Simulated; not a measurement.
**C6H5NO2: geometry at several levels**

The task, for C6H5NO2: geometry at several levels.

Method: the levels named in each step.

## 1. Starting point

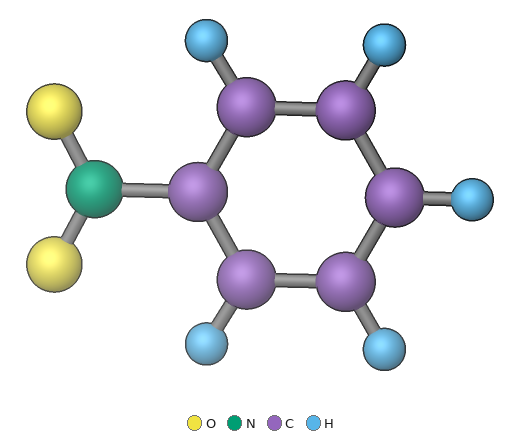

Start, viewed from a chosen angle; oxygen yellow, nitrogen teal, carbon purple, hydrogen blue.

As a file:

```xyz
14

O     2.1164   -1.1549   -0.4232
N     1.6231   -0.0700   -0.2007
O     2.2458    0.9670   -0.1164
C     0.1924   -0.0081   -0.0255
C    -0.5554   -1.1758   -0.1125
C    -1.9254   -1.1098    0.0559
C    -2.5347    0.1088    0.3159
C    -1.7800    1.2695    0.4024
C    -0.4097    1.2174    0.2319
H    -0.0532   -2.1102   -0.3104
H    -2.5182   -2.0087   -0.0139
H    -3.6045    0.1547    0.4511
H    -2.2597    2.2146    0.6048
H     0.2029    2.1037    0.2919
```

## 2. A rough first relaxation, PBE-D4/def2-SVP

File input.yaml:

```yaml
crystal:
  periodic: [false, false, false]
  atoms:
    - { symbol: O, position_ang: [2.11644, -1.15493, -0.42317] }
    - { symbol: "N", position_ang: [1.62306, -0.07001, -0.20071] }
    - { symbol: O, position_ang: [2.24582, 0.96697, -0.11637] }
    - { symbol: C, position_ang: [0.19244, -0.00814, -0.0255] }
    - { symbol: C, position_ang: [-0.55537, -1.17579, -0.1125] }
    - { symbol: C, position_ang: [-1.92539, -1.10983, 0.05588] }
    - { symbol: C, position_ang: [-2.53471, 0.10884, 0.31586] }
    - { symbol: C, position_ang: [-1.78001, 1.26949, 0.40242] }
    - { symbol: C, position_ang: [-0.40966, 1.21737, 0.23186] }
    - { symbol: H, position_ang: [-0.05321, -2.11018, -0.31039] }
    - { symbol: H, position_ang: [-2.51822, -2.00872, -0.01389] }
    - { symbol: H, position_ang: [-3.60453, 0.15465, 0.45108] }
    - { symbol: H, position_ang: [-2.25972, 2.21459, 0.60484] }
    - { symbol: H, position_ang: [0.20285, 2.10373, 0.29188] }
basis:
  gaussian: { orbitals: def2-SVP }
hamiltonian:
  xc: pbe
  dispersion: d4
relax:
  f_tol: 0.03
  max_steps: 200
```

The run is started by

```sh
dft run input.yaml --threads 4 --pin off --max-ram 10240MiB --backend cpu --events-out ev --progress --plain --runs-dir out
```

What it wrote, shortened:

```text
Warning: RAYON_NUM_THREADS=4 ignored (pool sized by the plan → 4); use --threads N
[...]
Functional definition: PBE
[...]
1696 factors; their error is unknown
[...]
mean field -11862.61155358 eV, -435.9429338273 hartree, gradient 3.4e-5 eV, S^2 0.000000; 0 other end points of the search recorded, 0 dependent functions left out
[...]
reference -11862.61158250 eV, -435.9429348901 hartree; 32, 32 occupied and 119, 119 virtual orbitals, 1696 factors
relax step   1: F+E_penalty+E_count = -11863.01080076 eV  Δ(F+E_penalty+E_count) = +0.000e0 eV  max|allowed force component| = 1.512e0 eV/Å  Δτ_max = 0.0000 Å  (34 SCF iters, accepted)
[...]
relax step   3: F+E_penalty+E_count = -11863.14975602 eV  Δ(F+E_penalty+E_count) = -1.385e-2 eV  max|allowed force component| = 5.123e-2 eV/Å  Δτ_max = 0.0156 Å  (35 SCF iters, accepted)
[...]
relax step   4: F+E_penalty+E_count = -11863.14985983 eV  Δ(F+E_penalty+E_count) = -1.038e-4 eV  max|allowed force component| = 1.014e-2 eV/Å  Δτ_max = 0.0015 Å  (37 SCF iters, accepted)
1696 factors; their error is unknown
[...]
mean field -11862.75578639 eV, -435.9482342852 hartree, gradient 2.3e-5 eV, S^2 0.000000; 1 other end points of the search recorded, 0 dependent functions left out
[...]
reference -11862.75581597 eV, -435.9482353723 hartree; 32, 32 occupied and 119, 119 virtual orbitals, 1696 factors
Total energy: -11863.14988942 eV, -435.9627173043 hartree
Atom 0 at     2.156704    -1.175397    -0.431957 Å, force     0.007002     0.006092    -0.001460 eV/Å
Atom 1 at     1.662290    -0.071534    -0.206383 Å, force    -0.010144    -0.000197     0.005543 eV/Å
Atom 2 at     2.288427     0.984033    -0.119361 Å, force     0.006248    -0.006212    -0.003255 eV/Å
Atom 3 at     0.188569    -0.008139    -0.023320 Å, force    -0.008014     0.000780    -0.001958 eV/Å
Atom 4 at    -0.555021    -1.191778    -0.115756 Å, force    -0.000702    -0.000392     0.000695 eV/Å
Atom 5 at    -1.943651    -1.123918     0.057999 Å, force    -0.004191    -0.001791     0.002483 eV/Å
Atom 6 at    -2.563659     0.110249     0.318601 Å, force     0.005722     0.000325    -0.004717 eV/Å
Atom 7 at    -1.796735     1.284802     0.406574 Å, force    -0.003991     0.001522     0.002922 eV/Å
Atom 8 at    -0.407116     1.233158     0.235164 Å, force    -0.000667     0.000266     0.000834 eV/Å
Atom 9 at    -0.031493    -2.134963    -0.320734 Å, force     0.003588     0.002113     0.000211 eV/Å
Atom 10 at    -2.546914    -2.041537    -0.009955 Å, force     0.000782     0.000626    -0.001411 eV/Å
Atom 11 at    -3.654833     0.157285     0.453477 Å, force     0.000323    -0.000328     0.002110 eV/Å
Atom 12 at    -2.285202     2.249265     0.610976 Å, force     0.000720    -0.000301    -0.001532 eV/Å
Atom 13 at     0.228426     2.126513     0.295964 Å, force     0.003324    -0.002503    -0.000466 eV/Å
Dipole moment:    -0.859345     0.036992     0.106573 e Å
```

It took 11 s on 4 threads of Arm Neoverse V2, shared host; peak memory 0.21 GiB.

Relaxation path:

| step | energy from step 1 (eV) | largest force component (eV/Å) |
| --- | --- | --- |
| 1 | 0.0000 | 1.5123 |
| 2 | -0.1251 | 0.4908 |
| 3 | -0.1390 | 0.0512 |
| 4 | -0.1391 | 0.0101 |

Step 1 is the start.

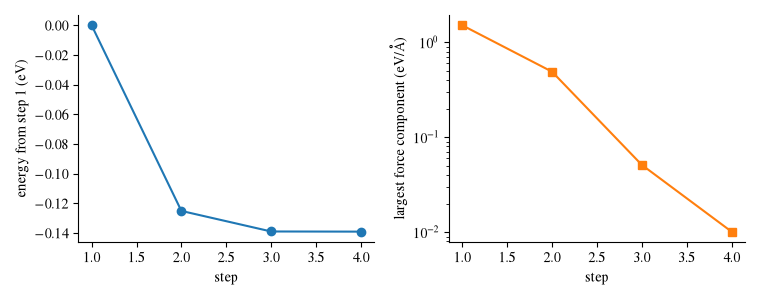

Energy and largest force along the relaxation.

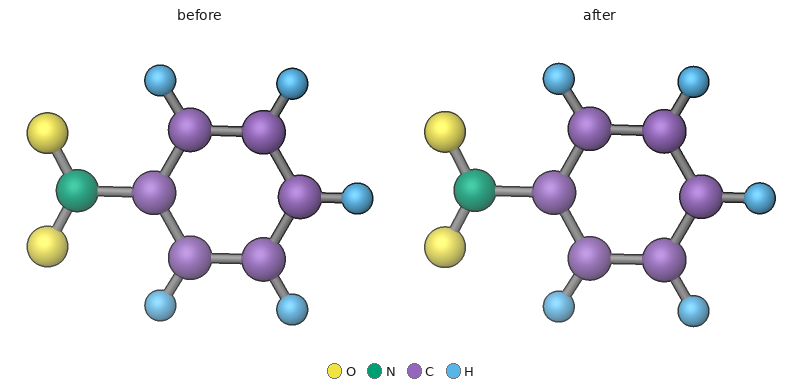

The structure before (left) and after (right) the relaxation, drawn at the same scale.

Before: Bond lengths: O1–N2 1.212 Å, N2–O3 1.213 Å, N2–C4 1.443 Å, C4–C5 1.389 Å, C5–C6 1.382 Å, C6–C7 1.387 Å, C7–C8 1.387 Å, C4–C9 1.389 Å, C8–C9 1.382 Å, C5–H10 1.079 Å, C6–H11 1.079 Å, C7–H12 1.079 Å, C8–H13 1.079 Å, C9–H14 1.079 Å. Angles (14 of 21 angles, heavy atoms first): O1–N2–O3 124.7°, O1–N2–C4 117.7°, O3–N2–C4 117.7°, N2–C4–C5 119.3°, N2–C4–C9 119.3°, C5–C4–C9 121.3°, C4–C5–C6 119.1°, C5–C6–C7 120.0°, C6–C7–C8 120.5°, C7–C8–C9 120.0°, C4–C9–C8 119.1°, C4–C5–H10 119.3°, C6–C5–H10 121.7°, C5–C6–H11 119.8°.

After: Bond lengths: O1–N2 1.230 Å, N2–O3 1.230 Å, N2–C4 1.486 Å, C4–C5 1.401 Å, C5–C6 1.401 Å, C6–C7 1.406 Å, C7–C8 1.406 Å, C4–C9 1.401 Å, C8–C9 1.401 Å, C5–H10 1.098 Å, C6–H11 1.100 Å, C7–H12 1.100 Å, C8–H13 1.100 Å, C9–H14 1.098 Å. Angles (14 of 21 angles, heavy atoms first): O1–N2–O3 125.3°, O1–N2–C4 117.3°, O3–N2–C4 117.3°, N2–C4–C5 118.8°, N2–C4–C9 118.8°, C5–C4–C9 122.4°, C4–C5–C6 118.5°, C5–C6–C7 120.2°, C6–C7–C8 120.3°, C7–C8–C9 120.2°, C4–C9–C8 118.5°, C4–C5–H10 119.0°, C6–C5–H10 122.5°, C5–C6–H11 119.7°.

## 3. Relaxation, HF/STO-3G

File input.yaml:

```yaml
crystal:
  periodic: [false, false, false]
  atoms:
    - { symbol: O, position_ang: [2.15670405, -1.17539725, -0.4319567] }
    - { symbol: "N", position_ang: [1.6622897, -0.07153384, -0.20638308] }
    - { symbol: O, position_ang: [2.28842693, 0.98403341, -0.11936052] }
    - { symbol: C, position_ang: [0.18856869, -0.00813901, -0.02331967] }
    - { symbol: C, position_ang: [-0.55502148, -1.19177831, -0.11575618] }
    - { symbol: C, position_ang: [-1.94365134, -1.12391753, 0.05799922] }
    - { symbol: C, position_ang: [-2.5636591, 0.1102487, 0.31860059] }
    - { symbol: C, position_ang: [-1.79673503, 1.28480217, 0.40657403] }
    - { symbol: C, position_ang: [-0.40711643, 1.23315777, 0.2351641] }
    - { symbol: H, position_ang: [-0.03149265, -2.13496289, -0.32073377] }
    - { symbol: H, position_ang: [-2.54691441, -2.04153651, -0.00995507] }
    - { symbol: H, position_ang: [-3.65483335, 0.15728525, 0.45347655] }
    - { symbol: H, position_ang: [-2.28520206, 2.24926503, 0.6109764] }
    - { symbol: H, position_ang: [0.22842648, 2.12651301, 0.29596409] }
basis:
  gaussian: { orbitals: STO-3G }
hamiltonian:
  xc: hf
relax:
  f_tol: 0.004
  max_steps: 150
```

The run is started by

```sh
dft run input.yaml --threads 4 --pin off --max-ram 10240MiB --backend cpu --events-out ev --progress --plain --runs-dir out
```

What it wrote, shortened:

```text
Warning: RAYON_NUM_THREADS=4 ignored (pool sized by the plan → 4); use --threads N
[...]
Functional definition: HF
[...]
796 factors; integrals over basis functions are off by at most 1.2e-5 eV
[...]
mean field -11662.51438457 eV, -428.5894984967 hartree, gradient 1.4e-5 eV, S^2 0.000000; 0 other end points of the search recorded, 0 dependent functions left out
[...]
reference -11662.51438457 eV, -428.5894984967 hartree; 32, 32 occupied and 18, 18 virtual orbitals, 796 factors
relax step   1: F+E_penalty+E_count = -11662.51438457 eV  Δ(F+E_penalty+E_count) = +0.000e0 eV  max|allowed force component| = 4.086e0 eV/Å  Δτ_max = 0.0000 Å  (32 SCF iters, accepted)
[...]
relax step   5: F+E_penalty+E_count = -11662.81575314 eV  Δ(F+E_penalty+E_count) = -2.408e-5 eV  max|allowed force component| = 5.896e-3 eV/Å  Δτ_max = 0.0014 Å  (34 SCF iters, accepted)
[...]
Atom 4 at    -0.569882    -1.178328    -0.111855 Å, force     0.000004    -0.000130     0.000053 eV/Å
Atom 5 at    -1.943386    -1.111523     0.059873 Å, force    -0.000090     0.000179     0.000012 eV/Å
Atom 6 at    -2.553119     0.109820     0.317124 Å, force    -0.000341     0.000016     0.000031 eV/Å
Atom 7 at    -1.797978     1.272442     0.404878 Å, force    -0.000110    -0.000164    -0.000036 eV/Å
Atom 8 at    -0.423536     1.221021     0.235377 Å, force     0.000019     0.000110     0.000086 eV/Å
Atom 9 at    -0.061028    -2.113206    -0.313719 Å, force     0.000284     0.000194     0.000008 eV/Å
Atom 10 at    -2.539249    -2.012870    -0.006941 Å, force    -0.000053    -0.000128    -0.000014 eV/Å
Atom 11 at    -3.627259     0.156031     0.450515 Å, force     0.000055     0.000000    -0.000024 eV/Å
Atom 12 at    -2.281056     2.220210     0.605666 Å, force    -0.000038     0.000132     0.000025 eV/Å
Atom 13 at     0.196400     2.107335     0.297074 Å, force     0.000259    -0.000220    -0.000054 eV/Å
Dipole moment:    -0.825753     0.035530     0.102517 e Å
```

Run time: 4.1 s. Hardware: 4 threads of Arm Neoverse V2, shared host; peak memory 0.12 GiB.

Relaxation path:

```csv
step,energy from step 1 (eV),largest force component (eV/Å)
1,0.0000,4.0857
2,-0.2988,0.4320
3,-0.3010,0.1358
4,-0.3013,0.0252
5,-0.3014,0.0059
6,-0.3014,0.0005
```

Step 1 is the start.

Before: Bond lengths: O1–N2 1.230 Å, N2–O3 1.230 Å, N2–C4 1.486 Å, C4–C5 1.401 Å, C5–C6 1.401 Å, C6–C7 1.406 Å, C7–C8 1.406 Å, C4–C9 1.401 Å, C8–C9 1.401 Å, C5–H10 1.098 Å, C6–H11 1.100 Å, C7–H12 1.100 Å, C8–H13 1.100 Å, C9–H14 1.098 Å. Angles (14 of 21 angles, heavy atoms first): O1–N2–O3 125.3°, O1–N2–C4 117.3°, O3–N2–C4 117.3°, N2–C4–C5 118.8°, N2–C4–C9 118.8°, C5–C4–C9 122.4°, C4–C5–C6 118.5°, C5–C6–C7 120.2°, C6–C7–C8 120.3°, C7–C8–C9 120.2°, C4–C9–C8 118.5°, C4–C5–H10 119.0°, C6–C5–H10 122.5°, C5–C6–H11 119.7°.

After: Bond lengths: O1–N2 1.278 Å, N2–O3 1.278 Å, N2–C4 1.507 Å, C4–C5 1.387 Å, C5–C6 1.386 Å, C6–C7 1.389 Å, C7–C8 1.389 Å, C4–C9 1.387 Å, C8–C9 1.386 Å, C5–H10 1.083 Å, C6–H11 1.083 Å, C7–H12 1.083 Å, C8–H13 1.083 Å, C9–H14 1.083 Å. Angles (14 of 21 angles, heavy atoms first): O1–N2–O3 124.1°, O1–N2–C4 118.0°, O3–N2–C4 118.0°, N2–C4–C5 118.9°, N2–C4–C9 118.9°, C5–C4–C9 122.3°, C4–C5–C6 118.5°, C5–C6–C7 120.0°, C6–C7–C8 120.6°, C7–C8–C9 120.0°, C4–C9–C8 118.5°, C4–C5–H10 119.4°, C6–C5–H10 122.0°, C5–C6–H11 119.9°.

(Part 1 of 2 ends here.)
